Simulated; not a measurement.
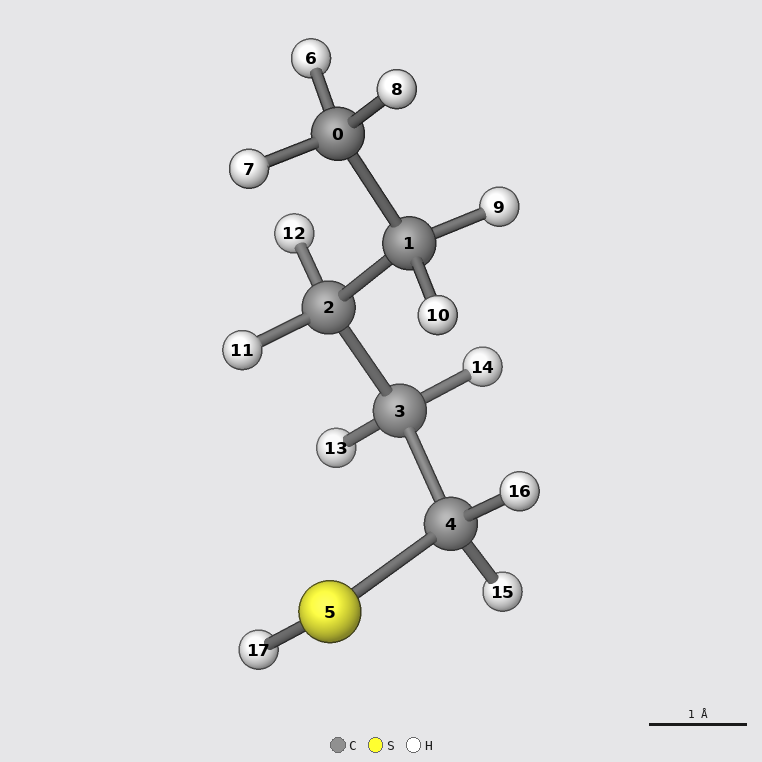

The picture shows the input geometry. Atoms are numbered from 0, in the order of the input.

Input file:

```yaml
crystal:
  periodic: [false, false, false]
  atoms:
    - {symbol: C, position_ang: [-0.997007, 2.375136, 0.023011]}
    - {symbol: C, position_ang: [-0.912147, 0.862594, 0.131281]}
    - {symbol: C, position_ang: [0.488643, 0.381765, 0.474597]}
    - {symbol: C, position_ang: [0.598993, -1.118311, 0.702340]}
    - {symbol: C, position_ang: [0.202491, -1.989992, -0.478697]}
    - {symbol: S, position_ang: [1.128654, -1.684544, -2.007874]}
    - {symbol: H, position_ang: [-0.717322, 2.853916, 0.965752]}
    - {symbol: H, position_ang: [-0.320232, 2.749981, -0.749768]}
    - {symbol: H, position_ang: [-2.006867, 2.704975, -0.231178]}
    - {symbol: H, position_ang: [-1.617130, 0.506000, 0.892426]}
    - {symbol: H, position_ang: [-1.233857, 0.418363, -0.816634]}
    - {symbol: H, position_ang: [1.175438, 0.677163, -0.325482]}
    - {symbol: H, position_ang: [0.830199, 0.894896, 1.380673]}
    - {symbol: H, position_ang: [1.625795, -1.365687, 0.993245]}
    - {symbol: H, position_ang: [-0.035794, -1.405565, 1.550608]}
    - {symbol: H, position_ang: [0.287212, -3.046950, -0.220821]}
    - {symbol: H, position_ang: [-0.838882, -1.817961, -0.760757]}
    - {symbol: H, position_ang: [2.341824, -1.995770, -1.522725]}
basis:
  gaussian: {orbitals: def2-SVP}
magnetization: {spin_polarized: true, initial_magnetization: 0}
hamiltonian: {xc: {name: revPBE}, dispersion: d4}
md: {timestep: 1 fs, n_steps: 30, ensemble: nvt_langevin, temperature: 1000, initial_velocities: maxwell_boltzmann, friction: 0.01, seed: 372}
```

It was started with:

```sh
dft run in.yaml --threads 2 --pin off --events-out ev --progress --plain --max-ram 32768MiB --backend cpu
```

What the program printed (its end):

```
mean field -16204.44918358 eV, -595.5025237263 hartree, gradient 3.2e-5 eV, S^2 0.000000; 1 other end points of the search recorded, 0 dependent functions left out
the calculation of the forces begins
reference -16204.44923149 eV, -595.5025254870 hartree; 29, 29 occupied and 119, 119 virtual orbitals, 1691 factors
md step    30: t =    30.00 fs  T =   524.2 K  F+E_penalty+E_count = -16205.67622978 eV  E_kin = 1.219641 eV  (34 SCF iters, 5 dispersion substeps)
Total energy: -16205.67627770 eV, -595.5476186034 hartree
Atom 0 at    -1.315750     2.342374     0.116159 Å, force     0.244704     0.199705    -0.730423 eV/Å
Atom 1 at    -0.850763     0.875501     0.079991 Å, force    -0.487335     0.107752    -1.576154 eV/Å
Atom 2 at     0.617697     0.496578     0.299855 Å, force     0.551125    -2.125453     0.210916 eV/Å
Atom 3 at     0.912582    -1.099491     0.674651 Å, force    -0.997598     1.613108    -1.012993 eV/Å
Atom 4 at     0.468375    -2.116380    -0.428735 Å, force    -3.160299    -1.262840     0.796930 eV/Å
Atom 5 at     1.012257    -1.615811    -2.114420 Å, force    -0.324889    -0.075672     0.009992 eV/Å
Atom 6 at    -1.145651     2.865816     1.045130 Å, force     0.490522     0.172442     1.171259 eV/Å
Atom 7 at    -0.813975     2.958592    -0.638381 Å, force     0.240778     0.254459    -0.449080 eV/Å
Atom 8 at    -2.407976     2.493436    -0.033310 Å, force     0.049945    -0.492867    -0.261992 eV/Å
Atom 9 at    -1.643781     0.397340     0.639115 Å, force     0.063015    -1.136573     1.269761 eV/Å
Atom 10 at    -1.079665     0.465297    -0.930678 Å, force    -0.097266     0.260666    -0.184356 eV/Å
Atom 11 at     1.277584     0.738208    -0.580833 Å, force    -0.621072     0.042383     0.321530 eV/Å
Atom 12 at     1.045919     0.990486     1.158674 Å, force     0.346528     0.775803     0.812986 eV/Å
Atom 13 at     1.976524    -1.236102     0.786619 Å, force     1.276239     0.231866    -0.119334 eV/Å
Atom 14 at     0.576536    -1.196894     1.731661 Å, force    -0.707609    -0.693072    -0.351845 eV/Å
Atom 15 at     0.782848    -3.247388    -0.287051 Å, force    -0.390767     1.924936     0.151852 eV/Å
Atom 16 at    -0.814805    -2.174730    -0.472348 Å, force     3.273952     0.208006    -0.054678 eV/Å
Atom 17 at     2.299827    -1.996804    -1.939115 Å, force     0.250028    -0.004649    -0.004371 eV/Å
Dipole moment:     0.106650    -0.097941     0.249153 e Å
```

Self-consistency was reached.

Run time: the calculation behind this (18 atoms in its input) took 2.2 min of wall time on 2 threads of AMD EPYC 7R13. The host was shared, and the program was a development build.
